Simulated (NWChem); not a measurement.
## Run report: SiH2Br2, energy and gradient calculation

- system: SiH2Br2, SMILES Br[SiH2]Br
- method: r2SCAN/def2-SVP, RKS (NWChem 7.3.0)

The geometry comes from this level: PBE0-D4/def2-TZVP.

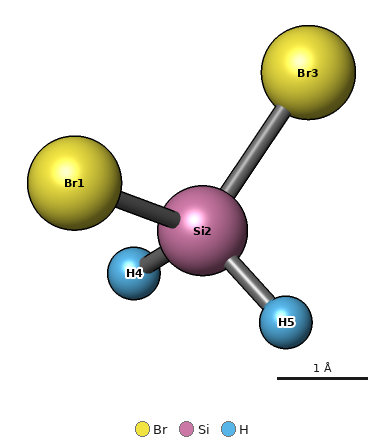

**Figure 1.** The structure as given in the input (ball-and-stick view, seen at a tilt; atoms are numbered from 1 in the order of the input).

**Results in brief**

```csv
quantity,value
outcome,converged
total energy,−5438.334737 hartree
basis functions,92
largest force,0.234 eV/Å
HOMO,−7.60 eV
LUMO,−1.00 eV
dipole moment,1.17 D
hardware,"1 thread of Intel Xeon @ 2.50GHz (Skylake/Cascade Lake), 12 GiB of memory available, shared host"
wall time,32 s
peak memory,0.12 GiB
```

**Input**
```python
from ase.io import read
from ase.calculators.nwchem import NWChem

system = read('mol.xyz')

calc = NWChem(
    label='mol',
    theory='dft',
    memory='2200 mb',
    basis='def2-SVP',
    basispar='spherical bse',
    dft={'xc': 'r2scan', 'mult': '1', 'grid': 'fine', 'convergence': 'energy 1e-08', 'iterations': '100', 'mulliken': None},
)
system.calc = calc

forces = system.get_forces()
print("Total energy (eV):", round(system.get_potential_energy(), 6))
print("forces (eV/A):")
for s, f in zip(system.symbols, forces):
    print(f"{s:2s} {f[0]:10.5f} {f[1]:10.5f} {f[2]:10.5f}")
print("dipole (e A):", system.get_dipole_moment().round(4))
```

**File mol.xyz**
```
5
Br2H2Si gradient
Br    -1.672690    -1.239290     0.362310
Si     0.158230    -0.046290     0.054680
Br    -0.295570     1.814160    -1.042010
H      1.103430    -0.843230    -0.751710
H      0.706590     0.314640     1.376730
```

**File mol.nwi**
```
title "mol"

permanent_dir mol

scratch_dir mol

start mol

geometry units angstrom nocenter noautosym noautoz
  Br -1.6726900000000000e+00 -1.2392900000000000e+00 3.6231000000000002e-01
  Si 1.5823000000000001e-01 -4.6289999999999998e-02 5.4679999999999999e-02
  Br -2.9557000000000000e-01 1.8141600000000000e+00 -1.0420100000000001e+00
  H  1.1034299999999999e+00 -8.4323000000000004e-01 -7.5170999999999999e-01
  H  7.0659000000000005e-01 3.1463999999999998e-01 1.3767300000000000e+00
end

memory 2200 mb

basis spherical bse noprint
   * library def2-SVP
end

dft
  xc r2scan
  mult 1
  grid fine
  convergence energy 1e-08
  iterations 100
  mulliken
end

task dft gradient
```

Launched with:
```bash
export ASE_NWCHEM_COMMAND="nwchem PREFIX.nwi > PREFIX.nwo"
python run.py
```

**The program's output**
```
Total energy (eV): -147984.625868
forces (eV/A):
Br   -0.18347   -0.13781    0.04078
Si    0.03636   -0.01049    0.01255
Br   -0.03152    0.20137   -0.11544
H     0.10763   -0.07996   -0.06711
H     0.07101    0.02689    0.12928
dipole (e A): [ 0.2228 -0.0652  0.077 ]
```

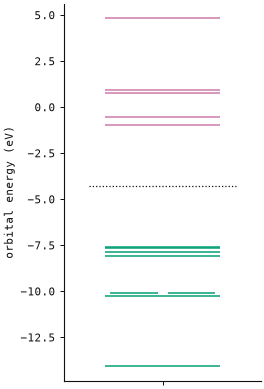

**Figure 2.** Orbital energies near the frontier; the dotted line parts filled from empty levels, and levels within 0.02 eV of each other stand side by side. Highest filled −7.60 eV, lowest empty −1.00 eV, 6.60 eV apart.

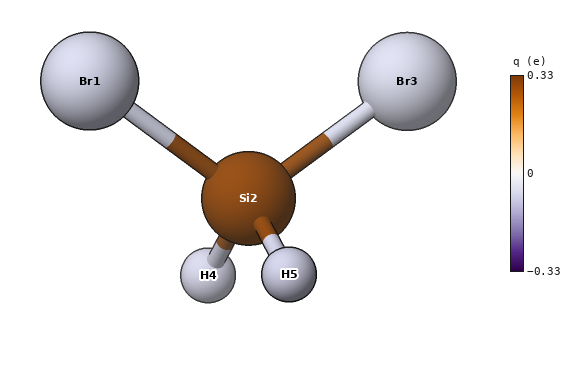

**Figure 3.** Löwdin charges, as the colour of each atom (ball-and-stick view, seen at a tilt; atoms are numbered from 1 in the order of the input). By element: Br −0.07, Si +0.31 and H −0.08 e.
